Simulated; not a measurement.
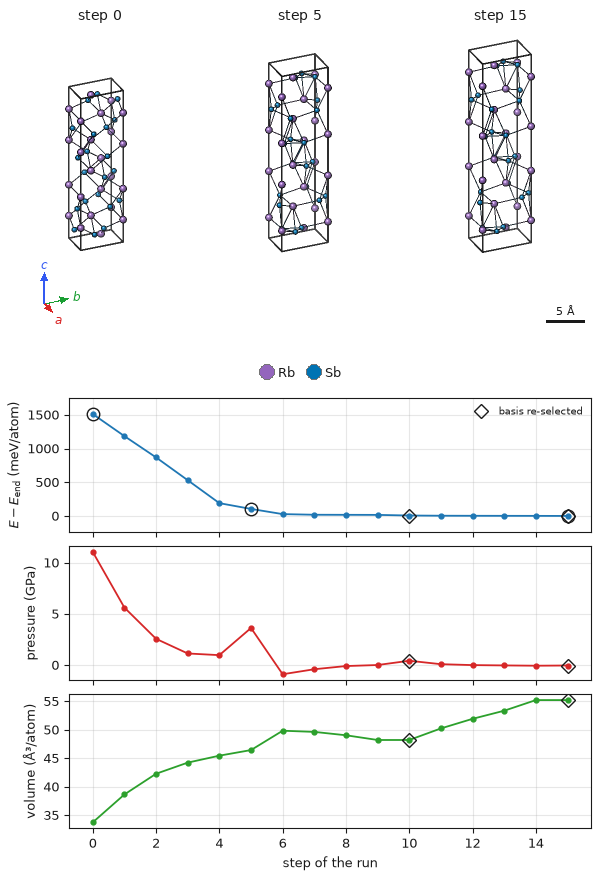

Frames of a relaxation of crystalline Rb2Sb3 (built on the corundum_167 type) (coarse preliminary run), marked on the history of the run. The picture is a ball-and-stick view of the conventional cell (3 times the calculation's cell), seen slightly off an axis. Lengths and directions refer to the drawn axes.

Case: corundum type (R-3c, No. 167).

Computed with DFT PBE, scalar-relativistic, plane waves, PAW.

The input:
```yaml
crystal:
  lattice:
    - [3.7681456999, 2.1755399341, 6.8585910385]
    - [-3.7681456999, 2.1755399341, 6.8585910385]
    - [0.0, -4.3510798684, 6.8585910385]
  atoms:
    - { symbol: Rb, position: [0.85218, 0.85218, 0.85218] }
    - { symbol: Rb, position: [0.64782, 0.64782, 0.64782] }
    - { symbol: Rb, position: [0.14782, 0.14782, 0.14782] }
    - { symbol: Rb, position: [0.35218, 0.35218, 0.35218] }
    - { symbol: Sb, position: [0.05625, 0.44375, 0.75] }
    - { symbol: Sb, position: [0.75, 0.05625, 0.44375] }
    - { symbol: Sb, position: [0.44375, 0.75, 0.05625] }
    - { symbol: Sb, position: [0.94375, 0.55625, 0.25] }
    - { symbol: Sb, position: [0.25, 0.94375, 0.55625] }
    - { symbol: Sb, position: [0.55625, 0.25, 0.94375] }
basis:
  ecutwfc: 420
kpoints:
  mp_grid: { grid: [3, 3, 3] }
hamiltonian:
  xc: pbe
scf:
  occupations: { method: gaussian, width: 0.1 }
  lower_state_search: "off"
output:
  forces: true
  stress: true
  eigenvalues: true
relax:
  adjacent_minimum: "off"
  f_tol: 0.04
  max_steps: 70
  cell: { stress_tol: 0.4 }
```

Launched with:
```bash
dft run input.yaml --threads 1 --pin off --max-ram 2560MiB --backend cpu --events-out ev --progress --plain --runs-dir out
```

Q: Describe the path.

A: The energy falls by 1511 meV per atom in 13 accepted moves (15 points after the start). Largest force component: 1.1 eV/Å at the start, 0.034 eV/Å at the end. Pressure: 11.04 GPa at the start and −0.05 GPa at the end. The SCF was repeated twice at an unchanged geometry on a basis and grid sized afresh for the cell, which shifted the energy by 9.3 meV per atom at most. The largest moves relative to the cell, 1.02 Å, are those of Sb5, Sb6, Sb7, Sb8, Sb9 and Sb10. Sb8 goes along +a. Largest moves by element: Sb 1.02 Å, Rb 0.76 Å. The volume changes by +63.7 %, with a = b 7.536 → 8.652 Å (+14.8 %), c 20.576 → 25.547 Å (+24.2 %). Near-neighbour distances that change, for instance: Sb5–Sb6 3.998 → 2.828 Å, Rb1–Sb10 2.937 → 3.778 Å, Rb1–Sb5 3.122 → 3.749 Å. Bond angles that change, for instance: Rb3–Sb10–Rb4 84.7° → 128.3°, Sb5–Rb3–Sb9 164.2° → 128.0°, Rb1–Sb10–Rb2 120.4° → 89.1°. The space group stays R-3c (No. 167). Cost: 8.2 min on 1 thread of Arm Neoverse N1 (shared host), peak memory 0.89 GiB. From step 0 to 5: Sb atoms move most (0.98 Å), volume +37.6 %, energy −1407 meV per atom. From step 5 to 15: volume +18.9 %, energy −104 meV per atom.

```tsv
step	E − E(0), meV/atom	largest force component, eV/Å	pressure, GPa	volume, Å³/atom	note
0	0.00	1.0597	11.04	33.735	
1	-327.12	1.0007	5.61	38.633	
2	-642.82	1.6342	2.56	42.270	
3	-980.87	2.0581	1.13	44.225	
4	-1321.08	1.5485	0.97	45.446	
5	-1406.74	2.2861	3.62	46.432	
6	-1483.57	0.6858	-0.90	49.828	
7	-1493.06	0.0851	-0.41	49.622	
8	-1494.12	0.0615	-0.10	49.030	
9	-1495.14	0.0134	0.00	48.200	
10	-1504.41	0.0127	0.42	48.200	same geometry, new basis
11	-1507.47	0.0279	0.08	50.232	
12	-1508.53	0.0062	-0.01	51.918	
13	-1509.10	0.0128	-0.04	53.342	
14	-1509.69	0.0349	-0.07	55.209	
15	-1510.79	0.0338	-0.05	55.209	same geometry, new basis
```
